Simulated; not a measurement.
# AuCClO: one candidate structure, part 3 of 3

Aim: relax AuCClO from this start, LaNiPO type (P4/nmm, No. 129), and see where it ends.

DFT PBEsol, scalar-relativistic, plane waves, PAW. The steps go on from the part before.

### 4 Full relaxation (candidate A)

The input, input.yaml:

```yaml
crystal:
  lattice:
    - [4.1750618323, 0.0, 0.0]
    - [0.0, 4.1750618323, 0.0]
    - [0.0, 0.0, 7.4919268402]
  atoms:
    - { symbol: C, position: [0.0, 0.0, 0.5] }
    - { symbol: C, position: [0.5, 0.5, 0.5] }
    - { symbol: Au, position: [0.5, 0.0, 0.0533863154] }
    - { symbol: Au, position: [0.0, 0.5, 0.9466136846] }
    - { symbol: Cl, position: [0.5, 0.0, 0.5943605494] }
    - { symbol: Cl, position: [0.0, 0.5, 0.4056394506] }
    - { symbol: O, position: [0.0, 0.0, 0.0] }
    - { symbol: O, position: [0.5, 0.5, 0.0] }
basis:
  ecutwfc: 420
kpoints:
  mp_grid: { grid: [10, 10, 6] }
hamiltonian:
  xc: pbesol
scf:
  occupations: { method: gaussian, width: 0.1 }
output:
  forces: true
  stress: true
  eigenvalues: true
relax:
  adjacent_minimum: "off"
  f_tol: 0.01
  max_steps: 80
  cell: { stress_tol: 0.05 }
```

Launch:

```
$ dft run input.yaml --threads 1 --pin off --max-ram 2560MiB --backend cpu --events-out ev --progress --plain --runs-dir out
```

The log of the run:

```text
Warning: RAYON_NUM_THREADS=1 ignored (pool sized by the plan → 1); use --threads N
[... 9 set-up lines as earlier in the session ...]
Crystal: 8 atoms, lattice volume = 130.593 Å³
Basis set: ecut = 420 eV, 2513 PW (Γ), exchange–correlation on 60×60×108 points (8 copies of the dense FFT grid, shifted against one another)
Bands: 44, of which v1, the nominal top of the filled ones, is band 36 counted from 1 (35 counted from 0)
[... 1 set-up line as earlier in the session ...]
Space group: P4/nmm (ITA 129), of the structure as read, at distance tolerance 5.1e-5 Å
k-points: 84 of 600
[... 16 set-up lines as earlier in the session ...]
SCF iter   1: F=—  HF=-29733.741324 eV  |F-HF|=—  |Δ(HF+E_count)|=         —  Δρ=1.29e-2  dr2=2.96e-1  ethr=1.77e-3  ⟨swp⟩=6.4  Hψ=13765  notcnv=0
preconditioner: auto → LDOS  [metal: Δε(μ)=0.005 eV  Ē_g=8.867 eV  σ=0.100 eV  W_gap=0.03  n_scr=36 (ndim 8)  ℏωp=24.3 eV  f_vac=0.058  D(μ)=5.35/eV (n_scr^D=46)  β→1.0]
SCF iter   2: F=—  HF=-29733.690108 eV  |F-HF|=—  |Δ(HF+E_count)|=   5.12e-2  Δρ=5.73e-3  dr2=4.95e-2  ethr=4.11e-4  ⟨swp⟩=2.0  Hψ=7254  notcnv=0  defer=126
SCF iter   3: F=—  HF=-29733.678523 eV  |F-HF|=—  |Δ(HF+E_count)|=   1.16e-2  Δρ=2.21e-3  dr2=5.78e-3  ethr=6.87e-5  ⟨swp⟩=2.0  Hψ=6227  notcnv=0  defer=126
SCF iter   4: F=—  HF=-29733.677211 eV  |F-HF|=—  |Δ(HF+E_count)|=   1.31e-3  Δρ=7.31e-4  dr2=7.91e-4  ethr=8.03e-6  ⟨swp⟩=2.0  Hψ=5382  notcnv=0  defer=126
SCF iter   5: F=—  HF=-29733.677114 eV  |F-HF|=—  |Δ(HF+E_count)|=   9.78e-5  Δρ=1.95e-4  dr2=5.52e-5  ethr=1.10e-6  ⟨swp⟩=2.0  Hψ=5575  notcnv=0  defer=126
SCF iter   6: F=—  HF=-29733.677005 eV  |F-HF|=—  |Δ(HF+E_count)|=   1.09e-4  Δρ=4.26e-5  dr2=2.13e-6  ethr=7.66e-8  ⟨swp⟩=2.1  Hψ=5497  notcnv=0  defer=126
SCF iter   7: F=—  HF=-29733.677005 eV  |F-HF|=—  |Δ(HF+E_count)|=   3.31e-7  Δρ=1.28e-5  dr2=3.54e-7  ethr=2.96e-9  ⟨swp⟩=2.0  Hψ=5412  notcnv=0  defer=126
SCF iter   8: F=-29733.677005 eV  HF=-29733.677005 eV  |F-HF|=2.64e-8  |Δ(HF+E_count)|=   2.30e-8  Δρ=3.99e-6  dr2=3.80e-8  ethr=1.39e-10  ⟨swp⟩=8.8  Hψ=13680  notcnv=0
SCF 1 converged in 8 iterations: F = -29733.677005 eV  dr2 = 3.80e-8
relax step   1: F+E_penalty+E_count = -29733.67700482 eV  Δ(F+E_penalty+E_count) = +0.000e0 eV  max|allowed force component| = 4.197e-1 eV/Å  Δτ_max = 0.0000 Å  P = -0.100 GPa  Ω = 130.593 Å³  (8 SCF iters, dr2 threshold 1.00e-7 eV, accepted)
Crystal: 8 atoms, lattice volume = 130.692 Å³
Basis set: ecut = 420 eV, 2533 PW (Γ), exchange–correlation on 60×60×108 points (8 copies of the dense FFT grid, shifted against one another)
[... 2 set-up lines as earlier in the session ...]
iter 1 solved again at ethr=5.20e-5 eV; its pass at ethr=3.10e-3 eV (dr2=3.75e-2 eV) is discarded
SCF iter   1: F=—  HF=-29733.741687 eV  |F-HF|=—  |Δ(HF+E_count)|=         —  Δρ=4.27e-3  dr2=3.57e-2  ethr=5.20e-5  ⟨swp⟩=1.0  Hψ=15976  notcnv=0
preconditioner: auto → LDOS  [metal: Δε(μ)=0.016 eV  Ē_g=8.879 eV  σ=0.100 eV  W_gap=0.09  n_scr=36 (ndim 8)  ℏωp=24.3 eV  f_vac=0.041  D(μ)=4.83/eV (n_scr^D=38)  β→1.0]
SCF iter   2: F=—  HF=-29733.739148 eV  |F-HF|=—  |Δ(HF+E_count)|=   2.54e-3  Δρ=2.43e-3  dr2=8.03e-3  ethr=4.96e-5  ⟨swp⟩=2.0  Hψ=5707  notcnv=0
SCF iter   3: F=—  HF=-29733.736750 eV  |F-HF|=—  |Δ(HF+E_count)|=   2.40e-3  Δρ=6.37e-4  dr2=1.41e-3  ethr=1.12e-5  ⟨swp⟩=2.0  Hψ=5807  notcnv=0
SCF iter   4: F=—  HF=-29733.736555 eV  |F-HF|=—  |Δ(HF+E_count)|=   1.95e-4  Δρ=1.69e-4  dr2=7.86e-5  ethr=1.96e-6  ⟨swp⟩=2.0  Hψ=4512  notcnv=0
SCF iter   5: F=—  HF=-29733.736453 eV  |F-HF|=—  |Δ(HF+E_count)|=   1.02e-4  Δρ=3.99e-5  dr2=3.37e-6  ethr=1.09e-7  ⟨swp⟩=2.0  Hψ=4915  notcnv=0
SCF iter   6: F=-29733.736453 eV  HF=-29733.736453 eV  |F-HF|=2.78e-8  |Δ(HF+E_count)|=   1.09e-7  Δρ=1.15e-5  dr2=1.65e-7  ethr=1.11e-9  ⟨swp⟩=5.3  Hψ=13924  notcnv=0
SCF 2 converged in 6 iterations: F = -29733.736453 eV  dr2 = 1.65e-7
relax step   2: F+E_penalty+E_count = -29733.73645330 eV  Δ(F+E_penalty+E_count) = -5.945e-2 eV  max|allowed force component| = 3.465e-1 eV/Å  Δτ_max = 0.0699 Å  P = -1.148 GPa  Ω = 130.692 Å³  energy of the carried Pulay correction = -1.703e-4 eV  (6 SCF iters, dr2 threshold 8.00e-7 eV, accepted)
Crystal: 8 atoms, lattice volume = 127.113 Å³
Basis set: ecut = 420 eV, 2437 PW (Γ), exchange–correlation on 60×60×108 points (8 copies of the dense FFT grid, shifted against one another)
iter 1 solved again at ethr=2.27e-4 eV; its pass at ethr=3.10e-3 eV (dr2=1.63e-1 eV) is discarded
SCF iter   1: F=—  HF=-29733.790277 eV  |F-HF|=—  |Δ(HF+E_count)|=         —  Δρ=1.07e-2  dr2=1.62e-1  ethr=2.27e-4  ⟨swp⟩=1.3  Hψ=16198  notcnv=0
preconditioner: auto → LDOS  [metal: Δε(μ)=0.016 eV  Ē_g=9.155 eV  σ=0.100 eV  W_gap=0.09  n_scr=36 (ndim 8)  ℏωp=24.6 eV  f_vac=0.040  D(μ)=6.60/eV (n_scr^D=58)  β→1.0]
SCF iter   2: F=—  HF=-29733.768324 eV  |F-HF|=—  |Δ(HF+E_count)|=   2.20e-2  Δρ=5.69e-3  dr2=4.59e-2  ethr=2.24e-4  ⟨swp⟩=2.0  Hψ=6519  notcnv=0
SCF iter   3: F=—  HF=-29733.755845 eV  |F-HF|=—  |Δ(HF+E_count)|=   1.25e-2  Δρ=1.48e-3  dr2=4.28e-3  ethr=6.38e-5  ⟨swp⟩=2.0  Hψ=6032  notcnv=0  defer=10
SCF iter   4: F=—  HF=-29733.755028 eV  |F-HF|=—  |Δ(HF+E_count)|=   8.17e-4  Δρ=8.32e-4  dr2=1.30e-3  ethr=5.95e-6  ⟨swp⟩=2.1  Hψ=5197  notcnv=0  defer=10
SCF iter   5: F=—  HF=-29733.754878 eV  |F-HF|=—  |Δ(HF+E_count)|=   1.50e-4  Δρ=4.48e-4  dr2=3.96e-4  ethr=1.81e-6  ⟨swp⟩=1.6  Hψ=3908  notcnv=0  defer=10
SCF iter   6: F=—  HF=-29733.754748 eV  |F-HF|=—  |Δ(HF+E_count)|=   1.29e-4  Δρ=1.79e-4  dr2=6.37e-5  ethr=5.51e-7  ⟨swp⟩=2.1  Hψ=5124  notcnv=0  defer=10
SCF iter   7: F=—  HF=-29733.754732 eV  |F-HF|=—  |Δ(HF+E_count)|=   1.64e-5  Δρ=2.53e-5  dr2=8.87e-7  ethr=8.84e-8  ⟨swp⟩=2.1  Hψ=5285  notcnv=0  defer=10
SCF iter   8: F=-29733.754732 eV  HF=-29733.754732 eV  |F-HF|=3.06e-9  |Δ(HF+E_count)|=   3.22e-7  Δρ=7.05e-6  dr2=7.44e-8  ethr=1.11e-9  ⟨swp⟩=6.5  Hψ=13905  notcnv=0
SCF 3 converged in 8 iterations: F = -29733.754732 eV  dr2 = 7.44e-8
relax step   3: F+E_penalty+E_count = -29733.75473216 eV  Δ(F+E_penalty+E_count) = -1.828e-2 eV  max|allowed force component| = 1.992e-1 eV/Å  Δτ_max = 0.1951 Å  P = -0.254 GPa  Ω = 127.113 Å³  energy of the carried Pulay correction = +6.066e-3 eV  (8 SCF iters, dr2 threshold 8.00e-7 eV, accepted)
[... from here on, the SCF cycles and remarks between the steps are left out ...]
relax step   4: F+E_penalty+E_count = -29733.78239474 eV  Δ(F+E_penalty+E_count) = -2.766e-2 eV  max|allowed force component| = 1.407e-1 eV/Å  Δτ_max = 0.0718 Å  P = -0.344 GPa  Ω = 126.610 Å³  energy of the carried Pulay correction = +6.957e-3 eV  (6 SCF iters, dr2 threshold 8.00e-7 eV, accepted)
relax step   5: F+E_penalty+E_count = -29733.70148690 eV  Δ(F+E_penalty+E_count) = +8.091e-2 eV  max|allowed force component| = 4.562e-1 eV/Å  Δτ_max = 0.1957 Å  P = +0.838 GPa  Ω = 125.616 Å³  energy of the carried Pulay correction = +8.727e-3 eV  (7 SCF iters, dr2 threshold 8.00e-7 eV, rejected (line search))
relax step   6: F+E_penalty+E_count = -29733.78956222 eV  Δ(F+E_penalty+E_count) = -7.167e-3 eV  max|allowed force component| = 5.717e-2 eV/Å  Δτ_max = 0.0483 Å  P = -0.240 GPa  Ω = 125.960 Å³  energy of the carried Pulay correction = +8.113e-3 eV  (11 SCF iters, accepted)
relax step   7: F+E_penalty+E_count = -29733.79085995 eV  Δ(F+E_penalty+E_count) = -1.298e-3 eV  max|allowed force component| = 6.305e-3 eV/Å  Δτ_max = 0.0105 Å  P = -0.079 GPa  Ω = 125.720 Å³  energy of the carried Pulay correction = +8.541e-3 eV  (6 SCF iters, dr2 threshold 2.76e-7 eV, accepted)
relax step   8: F+E_penalty+E_count = -29733.79118079 eV  Δ(F+E_penalty+E_count) = -3.208e-4 eV  max|allowed force component| = 3.603e-3 eV/Å  Δτ_max = 0.0026 Å  P = +0.005 GPa  Ω = 125.581 Å³  energy of the carried Pulay correction = +8.789e-3 eV  (6 SCF iters, dr2 threshold 3.82e-8 eV, accepted)
relax step   9: F+E_penalty+E_count = -29733.78401722 eV  Δ(F+E_penalty+E_count) = +7.164e-3 eV  max|allowed force component| = 4.067e-3 eV/Å  Δτ_max = 0.0000 Å  P = -0.088 GPa  Ω = 125.581 Å³  stress off target by 1.24e-1 GPa  SCF on the basis re-selected at this cell (its energy is not comparable with the rows above)  (6 SCF iters)
relax step  10: F+E_penalty+E_count = -29733.78552062 eV  Δ(F+E_penalty+E_count) = -1.503e-3 eV  max|allowed force component| = 4.065e-3 eV/Å  Δτ_max = 0.0045 Å  P = +0.000 GPa  Ω = 124.987 Å³  energy of the carried Pulay correction = +1.184e-3 eV  (6 SCF iters, dr2 threshold 3.83e-8 eV, accepted)
relax step  11: F+E_penalty+E_count = -29733.78631211 eV  Δ(F+E_penalty+E_count) = -7.915e-4 eV  max|allowed force component| = 3.630e-4 eV/Å  Δτ_max = 0.0030 Å  P = +0.006 GPa  Ω = 124.629 Å³  energy of the carried Pulay correction = +1.910e-3 eV  (8 SCF iters, accepted)
Basis set: ecut = 420 eV, 2415 PW (Γ), exchange–correlation on 60×60×96 points (8 copies of the dense FFT grid, shifted against one another)
iter 1 solved again at ethr=1.92e-7 eV; its pass at ethr=3.10e-3 eV (dr2=1.38e-4 eV) is discarded
SCF iter   1: F=—  HF=-29733.784548 eV  |F-HF|=—  |Δ(HF+E_count)|=         —  Δρ=5.11e-5  dr2=5.08e-7  ethr=1.92e-7  ⟨swp⟩=3.0  Hψ=22613  notcnv=0
preconditioner: auto → Kerker (q_TF=auto, 2.490 Å⁻¹)  [metal: Δε(μ)=0.023 eV  Ē_g=9.099 eV  σ=0.100 eV  W_gap=0.13  n_scr=36 (ndim 8)  ℏωp=24.9 eV  f_vac=0.002  D(μ)=4.41/eV (n_scr^D=36)]
SCF iter   2: F=—  HF=-29733.784439 eV  |F-HF|=—  |Δ(HF+E_count)|=   1.09e-4  Δρ=2.51e-5  dr2=1.11e-7  ethr=7.05e-10  ⟨swp⟩=2.0  Hψ=6040  notcnv=0
SCF iter   3: F=—  HF=-29733.784439 eV  |F-HF|=—  |Δ(HF+E_count)|=   2.77e-7  Δρ=3.31e-6  dr2=4.29e-9  ethr=1.55e-10  ⟨swp⟩=2.0  Hψ=6050  notcnv=0
iter 4 did not close the SCF: its close was put off for the readings that it lacked (scf_convergence_deferred on its scf_iter line)
SCF iter   4: F=-29733.784439 eV  HF=-29733.784439 eV  |F-HF|=5.09e-11  |Δ(HF+E_count)|=   4.72e-9  Δρ=2.71e-7  dr2=6.49e-11  ethr=5.96e-12  ⟨swp⟩=2.0  Hψ=6024  notcnv=0
iter 5 did not close the SCF: its close was put off for the readings that it lacked (scf_convergence_deferred on its scf_iter line)
SCF iter   5: F=-29733.784439 eV  HF=-29733.784439 eV  |F-HF|=1.09e-11  |Δ(HF+E_count)|=  1.09e-11  Δρ=6.10e-8  dr2=3.17e-12  ethr=1.00e-12  ⟨swp⟩=1.0  Hψ=3696  notcnv=0
iter 6 did not close the SCF: its close was put off for the readings that it lacked (scf_convergence_deferred on its scf_iter line)
SCF iter   6: F=-29733.784439 eV  HF=-29733.784439 eV  |F-HF|=3.64e-12  |Δ(HF+E_count)|=    0.00e0  Δρ=1.90e-8  dr2=4.21e-13  ethr=1.00e-12  ⟨swp⟩=1.0  Hψ=3696  notcnv=0
iter 7 did not close the SCF: its close was put off for the readings that it lacked (scf_convergence_deferred on its scf_iter line)
SCF iter   7: F=-29733.784439 eV  HF=-29733.784439 eV  |F-HF|=0.00e0  |Δ(HF+E_count)|=  3.64e-12  Δρ=4.38e-9  dr2=3.89e-14  ethr=1.00e-12  ⟨swp⟩=1.0  Hψ=3696  notcnv=0
SCF iter   8: F=-29733.784439 eV  HF=-29733.784439 eV  |F-HF|=0.00e0  |Δ(HF+E_count)|=  7.28e-12  Δρ=1.14e-9  dr2=4.98e-15  ethr=1.00e-12  ⟨swp⟩=1.0  Hψ=7751  notcnv=0
SCF 12 converged in 8 iterations: F = -29733.784439 eV  dr2 = 4.98e-15
relax step  12: F+E_penalty+E_count = -29733.78443890 eV  Δ(F+E_penalty+E_count) = +1.873e-3 eV  max|allowed force component| = 4.844e-4 eV/Å  Δτ_max = 0.0000 Å  P = -0.007 GPa  Ω = 124.629 Å³  stress off target by 3.19e-2 GPa  SCF on the basis re-selected at this cell (its energy is not comparable with the rows above)  (8 SCF iters)
basis re-selected at this cell: Δ(F+E_penalty+E_count) = +1.873e-3 eV, ΔP = -0.014 GPa vs the last step (what re-selecting the basis moved, of the pressure what is left beyond the Pulay correction that the steps carried, after the strain that the cell walked since its last selection, with what the two solves' SCF thresholds leave and, on support functions, any second-order correction that the steps lacked; it is no measure of the basis error at this ecutwfc). The dense FFT grid was sized anew with the basis: this SCF ran on 30×30×48 points, the steps before it on 30×30×50, so part of this shift can come from that change (see relax.cell in the input reference). This SCF's stress stands 3.19e-2 GPa from its target on what of the cell is left free (relax.cell.stress_tol is 5.00e-2 GPa) and its largest allowed force component is 4.84e-4 eV/Å (relax.f_tol is 1.00e-2 eV/Å): within both
SCF converged after 8 iterations
Free energy (F): -29733.784439 eV
Harris-Foulkes:  -29733.784439 eV  (|F-HF|=0.00e0)
Internal energy: -29733.762378 eV  (E = F + TS)
E sigma→0 (E₀):  -29733.773408 eV
Entropy (-TS):   -0.022061 eV (-2.758 meV/atom)
Fermi energy:    8.749347 eV
--- Per-component energies (eV) ---
  E_band       = -837.524178
  E_kinetic    = 2025.371064
  E_local      = -8503.228359  (includes V_loc(G=0)·N_el)
  E_nonlocal   = 370.731987
  E_hartree    = 3575.625543
  E_xc         = -894.608327
  E_vxc        = -1082.189698  (∫ρ·V_xc dr)
  E_paw        = -20904.385281  (= ΣΔE_a)
  E_vpaw       = -799.467452  (= ΣTr[D̂ρ^β])
  E_aug_tail   = 0.007195  (compensation charges beyond the density's cutoff)
  E_ewald      = -5404.164800
  E_core_change = 0.888599  (= ΣΔE_core)
  E_smearing   = -0.022061  (= −TS)
  E_closure    = -0.000000  (closes the sum)
  Σ components = -29733.784439   (vs F -29733.784439, Δ=0.00e0)
--- Forces (eV/Å), atoms counted from 1 ---
  atom   1  C      0.00000000     0.00000000    -0.00000000
  atom   2  C      0.00000000     0.00000000     0.00000000
  atom   3  Au     0.00000000     0.00000000     0.00048438
  atom   4  Au     0.00000000     0.00000000    -0.00048438
  atom   5  Cl     0.00000000     0.00000000     0.00006909
  atom   6  Cl     0.00000000     0.00000000    -0.00006909
  atom   7  O      0.00000000     0.00000000    -0.00000000
  atom   8  O      0.00000000     0.00000000    -0.00000000
  max |Σ_I F_I| component: 1.39e-17 eV/Å
--- Stress (GPa, compression-positive) ---
        0.004830       0.000000       0.000000
        0.000000       0.004830       0.000000
        0.000000       0.000000      -0.031937
  P = ⅓ Tr σ = -0.0074 GPa (-0.074 kbar)
--- Band table (eV; the first three rows and the last of 84) ---
  k-point 0: bands = ["-96.4838", "-96.4806", "-48.0621", "-48.0621", "-48.0117", "-48.0117", "-47.6449", "-47.6442", "-10.8042", "-10.1639", "-10.1117", "-7.8279", "-0.1241", "0.1640", "0.1640", "1.5355", "2.4110", "2.4110", "2.5611", "3.1979", "3.1979", "3.6104", "3.8211", "3.8377", "3.9660", "3.9660", "5.0653", "5.9520", "6.2215", "6.2215", "6.3274", "6.5672", "6.5672", "6.7004", "7.0366", "7.5758", "8.7076", "9.1308", "9.4604", "11.8308", "11.8308", "12.6703", "13.7235", "13.7235"]
  k-point 1: bands = ["-96.4838", "-96.4806", "-48.0621", "-48.0621", "-48.0117", "-48.0117", "-47.6449", "-47.6442", "-10.8021", "-10.1639", "-10.1147", "-7.8269", "-0.1254", "0.1636", "0.1636", "1.5272", "2.4083", "2.4083", "2.6017", "3.2038", "3.2038", "3.6104", "3.6750", "3.8429", "3.9649", "3.9649", "5.2278", "5.9566", "6.2255", "6.2255", "6.3273", "6.5623", "6.5623", "6.6856", "7.0350", "7.5869", "8.6855", "9.1702", "9.4571", "11.8233", "11.8233", "12.5829", "13.7243", "13.7243"]
  k-point 2: bands = ["-96.4838", "-96.4806", "-48.0621", "-48.0621", "-48.0117", "-48.0117", "-47.6449", "-47.6442", "-10.7978", "-10.1639", "-10.1207", "-7.8248", "-0.1278", "0.1628", "0.1628", "1.5108", "2.4033", "2.4033", "2.7087", "3.2156", "3.2156", "3.4088", "3.6105", "3.8536", "3.9624", "3.9624", "5.5142", "5.9700", "6.2336", "6.2336", "6.3272", "6.5519", "6.5519", "6.6392", "7.0318", "7.6104", "8.6405", "9.2232", "9.4893", "11.8083", "11.8083", "12.3461", "13.7262", "13.7262"]
  k-point 83: bands = ["-96.4822", "-96.4822", "-48.0709", "-48.0709", "-48.0054", "-48.0054", "-47.6444", "-47.6444", "-9.8741", "-9.8741", "-8.7072", "-8.7072", "-3.3201", "-3.3201", "0.1749", "0.1749", "1.4685", "1.4685", "3.3100", "3.3100", "3.4859", "3.4859", "3.8176", "3.8176", "5.6078", "5.6078", "5.6716", "5.6716", "6.8402", "6.8402", "7.4919", "7.4919", "8.5779", "8.5779", "8.9300", "8.9300", "9.6229", "9.6229", "9.9723", "9.9723", "10.6861", "10.6861", "12.5361", "12.5361"]
--- Relaxed structure (10 steps of the walk, 9 accepted, 2 SCFs on fresh bases) ---
  F+E_penalty+E_count = -29733.78443890 eV   max|allowed force component| = 4.844e-4 eV/Å   (the final SCF, on the basis selected at the relaxed cell)
  cell:  # Å, volume = 124.6290 Å³
    - [4.1760786786828925, -1.3867717945028121e-34, 0.0]
    - [-1.5848820508603567e-34, 4.1760786786828925, 0.0]
    - [0.0, 0.0, 7.146306659219064]
  atoms:
    - { symbol: C, position: [6.159893347223215e-34, 5.027381143411664e-35, 0.5] }
    - { symbol: C, position: [0.5, 0.5, 0.5] }
    - { symbol: Au, position: [0.5, 3.441683865202967e-35, 0.05719502443276639] }
    - { symbol: Au, position: [-1.8262547630278568e-34, 0.5, 0.9428049755672335] }
    - { symbol: Cl, position: [0.5, -1.3154079694231234e-34, 0.5741243504962611] }
    - { symbol: Cl, position: [9.640318680018782e-36, 0.5, 0.42587564950373885] }
    - { symbol: O, position: [-4.343549192184163e-34, 4.6129375366071177e-35, -4.630914083860709e-19] }
    - { symbol: O, position: [0.5, 0.5, -4.630914083860709e-19] }
```

Wall time 6.4 min (1 thread of Arm Neoverse V1, shared host); peak memory 0.62 GiB.

Step by step:

```
step  E - E(step 1) (eV/cell)  largest force component (eV/Å)  pressure (GPa)  volume (Å³)
   1                   0.0000                          0.4197           -0.10       130.59
   2                  -0.0594                          0.3465           -1.15       130.69
   3                  -0.0777                          0.1992           -0.25       127.11
   4                  -0.1054                          0.1407           -0.34       126.61
   5                  -0.0245                          0.4562            0.84       125.62
   6                  -0.1126                          0.0572           -0.24       125.96
   7                  -0.1139                          0.0063           -0.08       125.72
   8                  -0.1142                          0.0036            0.01       125.58
   9                  -0.1070                          0.0041           -0.09       125.58
  10                  -0.1085                          0.0041            0.00       124.99
  11                  -0.1093                          0.0004            0.01       124.63
  12                  -0.1074                          0.0005           -0.01       124.63
```

Step 1 is the start. Steps 9, 12 each repeat the geometry before them on a plane-wave basis chosen anew, so the energy can jump there without any move. Step 5 was tried and not accepted.

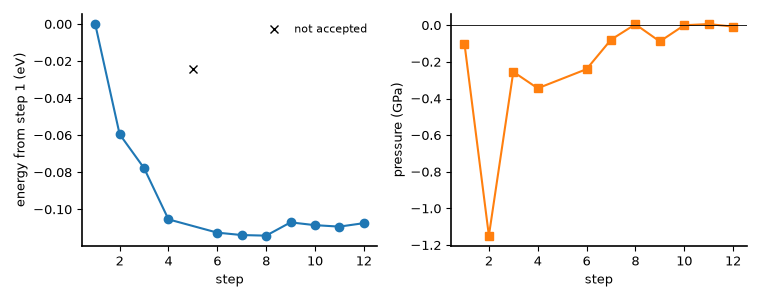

Energy and pressure along the relaxation.

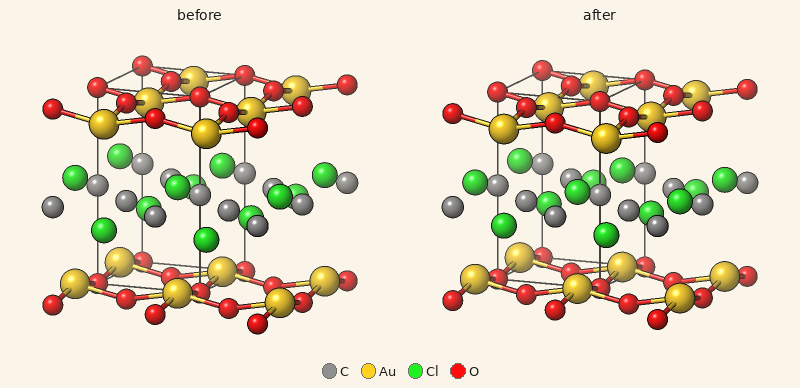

The structure before (left) and after (right) the relaxation, drawn at the same scale.

|  | before | after | change |
| --- | --- | --- | --- |
| a (Å) | 4.175 | 4.176 | 0.0 % |
| b (Å) | 4.175 | 4.176 | 0.0 % |
| c (Å) | 7.492 | 7.146 | -4.6 % |
| volume (Å³/atom) | 16.32 | 15.58 | -4.6 % |
| shortest distance (Å) | 2.126 | 2.128 | +0.1 % |
| space group (0.01 Å) | P4/nmm | P4/nmm | same |

The run keeps the 16 symmetry operations of the start, so it could not have lowered the symmetry.

### 5 Results

The summary covers parts 1 to 3.

Formation energies count from the elements, computed with the same settings in runs not shown here.

Rows marked E are candidates relaxed earlier by the same steps.

| candidate | start | space group at the end | atoms | volume (Å³/atom) | energy above the lowest (meV/atom) | gap on the mesh (eV) | formation energy (eV/atom) |
| --- | --- | --- | --- | --- | --- | --- | --- |
| E1 | LaCuSO type (P4/nmm, No. 129) | P4/nmm | 8 | 15.58 | 0.0 | 0.00 | +1.475 |
| A | LaNiPO type (P4/nmm, No. 129) | P4/nmm | 8 | 15.58 | 0.0 | 0.00 | +1.475 |

E1 and A end within 0.1 meV/atom of each other in the same space group, most likely the same structure. The ranking holds among these candidates alone. The lowest formation energy here, +1.47 eV/atom, is positive, so the elements lie lower than the structures tried; another structure of the compound can lie lower. The runs treat Au without spin-orbit coupling.
